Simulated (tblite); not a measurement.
Geometry relaxation, with input and output: C4H6F4Si (part 2 of 2)

C4H6F4Si; GFN2-xTB geometry optimisation, gas phase (tblite 0.8.0). It belongs to a series of runs on one base structure; here: SiH2 inserted into a C-C bond.

Geometry of the input (Å):
```
C  -2.6094  -0.5676  0.4600
Si -1.3614  0.6515  -0.2487
C  0.2974  -0.2150  -0.0859
F  0.3725  -1.5393  0.1755
C  1.3869  0.5032  -0.2471
C  2.7445  -0.0490  -0.1656
F  2.7444  -1.4301  -0.3022
F  3.4870  0.5323  -1.1701
F  3.2816  0.3599  1.0501
H  -2.5913  -1.4659  -0.2002
H  -2.3314  -0.8908  1.4610
H  -3.6530  -0.1638  0.4371
H  -1.3709  1.9298  0.4628
H  -1.6476  0.7692  -1.6951
H  1.2463  1.5837  -0.4703
```

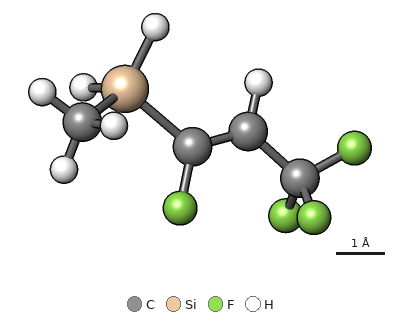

Figure 1. The geometry at step 132 of the log (ball-and-stick view, seen at a tilt).

Trajectory as extended XYZ, continued:
```
15
Properties=species:S:1:pos:R:3:forces:R:3 step=59 energy=-877.67967
C    -2.6542   -0.6170    0.4816   -0.0070  -0.0120   0.0090
Si   -1.4789    0.6456   -0.2950   -0.0340  -0.0240   0.0220
C     0.2698   -0.1201   -0.1560    0.0160   0.0010   0.0060
F     0.2845   -1.4329    0.1226    0.0070  -0.0120   0.0020
C     1.4157    0.5320   -0.3054    0.0380  -0.0040  -0.0020
C     2.7888   -0.0485   -0.1663    0.0020   0.0080   0.0120
F     2.8686   -1.3623   -0.3896    0.0000   0.0200  -0.0210
F     3.6506    0.5392   -1.0187   -0.0150  -0.0170   0.0100
F     3.2964    0.1596    1.0682   -0.0060  -0.0050  -0.0090
H    -2.5771   -1.5814   -0.0176   -0.0040   0.0250   0.0080
H    -2.4249   -0.7791    1.5336   -0.0120   0.0150  -0.0320
H    -3.6884   -0.2906    0.4132    0.0200  -0.0040   0.0100
H    -1.4220    1.9164    0.4305   -0.0060   0.0060  -0.0090
H    -1.7411    0.8607   -1.7198    0.0120   0.0000  -0.0090
H     1.4079    1.5865   -0.5203   -0.0120   0.0040   0.0030
15
Properties=species:S:1:pos:R:3:forces:R:3 step=74 energy=-877.68262
C    -2.6468   -0.6075    0.5065    0.0030   0.0020   0.0070
Si   -1.4811    0.6396   -0.3099   -0.0220  -0.0210   0.0100
C     0.2719   -0.1145   -0.1505    0.0000   0.0080  -0.0220
F     0.2961   -1.4291    0.1217   -0.0040   0.0070   0.0160
C     1.4153    0.5398   -0.3113    0.0130   0.0130   0.0600
C     2.7833   -0.0530   -0.1753   -0.0100  -0.0060  -0.0070
F     2.8685   -1.3314   -0.5550    0.0160  -0.0020  -0.0200
F     3.6804    0.6260   -0.9131    0.0030  -0.0020   0.0090
F     3.2364   -0.0030    1.0955   -0.0120   0.0070  -0.0140
H    -2.5202   -1.6038    0.0893    0.0120   0.0090  -0.0250
H    -2.4521   -0.6800    1.5748   -0.0120   0.0060  -0.0030
H    -3.6878   -0.3263    0.3781    0.0010   0.0190   0.0040
H    -1.4584    1.9358    0.3735    0.0270  -0.0230  -0.0080
H    -1.7125    0.8201   -1.7455   -0.0230  -0.0220   0.0010
H     1.4026    1.5953   -0.5178    0.0080   0.0070  -0.0100
15
Properties=species:S:1:pos:R:3:forces:R:3 step=88 energy=-877.68876
C    -2.6581   -0.5863    0.5384   -0.0090  -0.0120   0.0040
Si   -1.4800    0.6114   -0.3294    0.0110  -0.0130  -0.0020
C     0.2849   -0.1030   -0.1203   -0.0080  -0.0080  -0.0230
F     0.3320   -1.4159    0.1606   -0.0100   0.0070  -0.0010
C     1.4222    0.5624   -0.2830   -0.0140   0.0010  -0.0190
C     2.7857   -0.0494   -0.1876    0.0210  -0.0060   0.0010
F     2.8849   -1.2320   -0.8112    0.0120   0.0170   0.0190
F     3.7162    0.7480   -0.7411   -0.0160   0.0030   0.0140
F     3.1808   -0.2539    1.0843   -0.0170  -0.0090  -0.0130
H    -2.4993   -1.6076    0.1972    0.0000   0.0220   0.0130
H    -2.5105   -0.5742    1.6160   -0.0040  -0.0160  -0.0020
H    -3.6965   -0.3315    0.3444    0.0230   0.0080   0.0100
H    -1.4537    1.9482    0.2672   -0.0010   0.0000  -0.0090
H    -1.7184    0.6762   -1.7746    0.0060   0.0070   0.0090
H     1.4053    1.6155   -0.4998    0.0070   0.0000   0.0000
15
Properties=species:S:1:pos:R:3:forces:R:3 step=103 energy=-877.69288
C    -2.6472   -0.5602    0.5882    0.0040   0.0020   0.0030
Si   -1.4853    0.5974   -0.3534    0.0160  -0.0010  -0.0300
C     0.2843   -0.1080   -0.1508   -0.0010   0.0030   0.0050
F     0.3375   -1.4189    0.1404   -0.0030   0.0070  -0.0150
C     1.4213    0.5591   -0.3099   -0.0130   0.0140  -0.0080
C     2.7833   -0.0531   -0.1887   -0.0070   0.0310   0.0270
F     2.9766   -1.0882   -1.0208   -0.0130  -0.0280  -0.0020
F     3.7460    0.8398   -0.4714    0.0050   0.0250  -0.0100
F     3.0460   -0.5044    1.0501   -0.0020  -0.0340   0.0140
H    -2.4402   -1.5989    0.3421   -0.0110  -0.0180  -0.0140
H    -2.5411   -0.4564    1.6647    0.0210   0.0180   0.0280
H    -3.6854   -0.3606    0.3402   -0.0060   0.0050   0.0030
H    -1.4517    1.9683    0.1637    0.0070  -0.0400  -0.0060
H    -1.7558    0.5824   -1.7950    0.0100   0.0090   0.0120
H     1.4072    1.6095   -0.5381   -0.0050   0.0060  -0.0070
15
Properties=species:S:1:pos:R:3:forces:R:3 step=118 energy=-877.69566
C    -2.6457   -0.5361    0.6195    0.0010   0.0030   0.0070
Si   -1.4849    0.5602   -0.3948    0.0030  -0.0020  -0.0030
C     0.2856   -0.1317   -0.1731   -0.0020   0.0050   0.0010
F     0.3515   -1.4397    0.1258   -0.0060   0.0020  -0.0150
C     1.4144    0.5524   -0.3168   -0.0030   0.0030  -0.0010
C     2.7820   -0.0415   -0.1767    0.0020   0.0030   0.0090
F     3.0613   -0.9401   -1.1380    0.0030  -0.0130  -0.0020
F     3.7349    0.9020   -0.2584   -0.0040   0.0020  -0.0020
F     2.9721   -0.6688    0.9946    0.0010  -0.0040   0.0050
H    -2.4835   -1.5900    0.4053    0.0030   0.0050  -0.0130
H    -2.4954   -0.3941    1.6872    0.0110  -0.0020   0.0050
H    -3.6856   -0.3097    0.4019    0.0010   0.0000   0.0030
H    -1.4341    1.9450    0.0787   -0.0050   0.0020  -0.0110
H    -1.7653    0.5012   -1.8324   -0.0010  -0.0090   0.0090
H     1.3883    1.5989   -0.5616   -0.0040   0.0040   0.0070
15
Properties=species:S:1:pos:R:3:forces:R:3 step=132 energy=-877.69888
C    -2.6276   -0.5033    0.6584    0.0220   0.0050  -0.0110
Si   -1.4924    0.5285   -0.4484    0.0030   0.0010   0.0010
C     0.2802   -0.1560   -0.2287   -0.0080   0.0040  -0.0150
F     0.3457   -1.4755    0.0136    0.0080   0.0120   0.0030
C     1.4049    0.5442   -0.3139    0.0040   0.0010   0.0070
C     2.7783   -0.0289   -0.1439   -0.0180  -0.0160  -0.0100
F     3.1584   -0.8012   -1.1794   -0.0120   0.0140  -0.0030
F     3.6995    0.9437   -0.0438    0.0180   0.0030  -0.0120
F     2.9067   -0.7851    0.9557    0.0040  -0.0090   0.0250
H    -2.5768   -1.5549    0.3856   -0.0150  -0.0100   0.0100
H    -2.3504   -0.4248    1.7068    0.0040   0.0110   0.0070
H    -3.6613   -0.1836    0.5636    0.0040  -0.0110   0.0050
H    -1.4250    1.9418   -0.0722   -0.0040  -0.0050  -0.0030
H    -1.8157    0.3647   -1.8667   -0.0090   0.0040  -0.0290
H     1.3712    1.5982   -0.5256   -0.0010  -0.0050   0.0240
15
Properties=species:S:1:pos:R:3:forces:R:3 step=147 energy=-877.70410
C    -2.5623   -0.4994    0.6784    0.0160   0.0130  -0.0030
Si   -1.5158    0.5293   -0.5174   -0.0130   0.0000   0.0160
C     0.2666   -0.1285   -0.3141    0.0070  -0.0070  -0.0090
F     0.3402   -1.4661   -0.2055   -0.0100  -0.0140  -0.0130
C     1.3910    0.5756   -0.2687    0.0040  -0.0110   0.0100
C     2.7464   -0.0404   -0.1002    0.0040   0.0120   0.0000
F     3.0821   -0.8546   -1.1160    0.0080   0.0020   0.0090
F     3.7051    0.8987   -0.0374   -0.0010  -0.0110  -0.0010
F     2.8589   -0.7699    1.0230    0.0000   0.0160  -0.0210
H    -2.5662   -1.5463    0.3838   -0.0090  -0.0070   0.0080
H    -2.1701   -0.4481    1.6918   -0.0120   0.0070   0.0040
H    -3.5921   -0.1564    0.7032   -0.0090  -0.0060  -0.0060
H    -1.4733    1.9538   -0.1847    0.0150   0.0000  -0.0020
H    -1.8883    0.3141   -1.9173    0.0040  -0.0050  -0.0010
H     1.3733    1.6462   -0.3578   -0.0040   0.0100   0.0090
15
Properties=species:S:1:pos:R:3:forces:R:3 step=162 energy=-877.70882
C    -2.5569   -0.4797    0.6973   -0.0360  -0.0290   0.0180
Si   -1.5183    0.5209   -0.5266    0.0180   0.0140  -0.0300
C     0.2669   -0.1411   -0.3694    0.0080  -0.0040   0.0010
F     0.3481   -1.4815   -0.4160   -0.0030  -0.0190   0.0110
C     1.3831    0.5625   -0.2249    0.0160   0.0470  -0.0130
C     2.7468   -0.0438   -0.0957    0.0330   0.0160  -0.0030
F     3.0553   -0.8837   -1.0961   -0.0100  -0.0020   0.0150
F     3.7008    0.9030   -0.0917   -0.0060  -0.0010   0.0000
F     2.9057   -0.7371    1.0469   -0.0180  -0.0070  -0.0230
H    -2.5104   -1.5427    0.4717    0.0060  -0.0040  -0.0130
H    -2.2078   -0.3506    1.7188    0.0030   0.0220   0.0150
H    -3.6014   -0.1823    0.6642    0.0110   0.0030   0.0010
H    -1.4565    1.9482   -0.2065    0.0030  -0.0120  -0.0150
H    -1.9143    0.2780   -1.9162   -0.0050   0.0140   0.0120
H     1.3544    1.6379   -0.1946   -0.0200  -0.0370   0.0230
15
Properties=species:S:1:pos:R:3:forces:R:3 step=177 energy=-877.71118
C    -2.5334   -0.4429    0.7307    0.0010   0.0030  -0.0020
Si   -1.5206    0.4833   -0.5739   -0.0030   0.0100  -0.0020
C     0.2690   -0.1702   -0.4390   -0.0050  -0.0020   0.0060
F     0.3771   -1.4986   -0.6068    0.0060   0.0020   0.0010
C     1.3623    0.5423   -0.1951   -0.0020   0.0000   0.0040
C     2.7381   -0.0371   -0.0746    0.0030   0.0040   0.0060
F     3.0909   -0.8020   -1.1184   -0.0050  -0.0020   0.0100
F     3.6674    0.9292    0.0169   -0.0050  -0.0050   0.0040
F     2.8833   -0.8012    1.0249    0.0070  -0.0050  -0.0220
H    -2.5214   -1.5154    0.5509    0.0120   0.0020   0.0020
H    -2.1412   -0.2717    1.7303   -0.0010  -0.0060   0.0120
H    -3.5701   -0.1195    0.7231   -0.0050   0.0010  -0.0030
H    -1.4369    1.9225   -0.3189   -0.0080  -0.0030  -0.0110
H    -1.9651    0.1833   -1.9356    0.0000   0.0010  -0.0050
H     1.2961    1.6060   -0.0534    0.0050   0.0000  -0.0020
15
Properties=species:S:1:pos:R:3:forces:R:3 step=191 energy=-877.71270
C    -2.5008   -0.4092    0.7626   -0.0140  -0.0210   0.0350
Si   -1.5314    0.4709   -0.6055   -0.0200   0.0180  -0.0100
C     0.2643   -0.1632   -0.4774   -0.0150  -0.0090  -0.0010
F     0.3843   -1.4790   -0.7189    0.0060  -0.0300   0.0020
C     1.3495    0.5365   -0.1714    0.0360   0.0210  -0.0140
C     2.7239   -0.0509   -0.0662    0.0040   0.0070   0.0180
F     3.1059   -0.7213   -1.1644   -0.0100   0.0230   0.0110
F     3.6476    0.9048    0.1352   -0.0160  -0.0300  -0.0040
F     2.8430   -0.9113    0.9625    0.0070   0.0130  -0.0130
H    -2.4070   -1.4896    0.6742   -0.0040   0.0100   0.0010
H    -2.1425   -0.1292    1.7516    0.0020  -0.0030  -0.0320
H    -3.5586   -0.1652    0.7155    0.0130   0.0000  -0.0070
H    -1.4674    1.9204   -0.4173    0.0020   0.0110  -0.0050
H    -1.9956    0.1029   -1.9446    0.0040   0.0000   0.0150
H     1.2804    1.5915    0.0253    0.0050  -0.0110   0.0050
15
Properties=species:S:1:pos:R:3:forces:R:3 step=206 energy=-877.71357
C    -2.5013   -0.3937    0.7730    0.0010   0.0040  -0.0070
Si   -1.5322    0.4539   -0.6166    0.0030   0.0000   0.0000
C     0.2654   -0.1747   -0.4729    0.0000  -0.0020   0.0040
F     0.3941   -1.4937   -0.6949   -0.0030   0.0000  -0.0010
C     1.3469    0.5347   -0.1736    0.0020   0.0000  -0.0020
C     2.7231   -0.0464   -0.0637    0.0030  -0.0020   0.0020
F     3.1449   -0.6247   -1.2006   -0.0010   0.0010   0.0060
F     3.6294    0.8985    0.2374    0.0000   0.0010  -0.0020
F     2.8229   -0.9818    0.8971    0.0000   0.0000  -0.0060
H    -2.4250   -1.4759    0.6988    0.0020  -0.0040   0.0020
H    -2.1284   -0.1039    1.7524    0.0040   0.0000   0.0040
H    -3.5548   -0.1335    0.7307   -0.0070   0.0010  -0.0010
H    -1.4676    1.9086   -0.4698   -0.0010   0.0000   0.0010
H    -1.9959    0.0491   -1.9442   -0.0020  -0.0010  -0.0010
H     1.2741    1.5916    0.0082   -0.0010   0.0010   0.0000
```

Results in brief:

- outcome: converged
- total energy: −877.7136 eV
- hardware: 1 CPU thread, shared host
- wall time: 2.4 s
- peak memory: 0.18 GiB

Hardware used: one thread of Arm Neoverse N1. The machine was shared with other jobs.
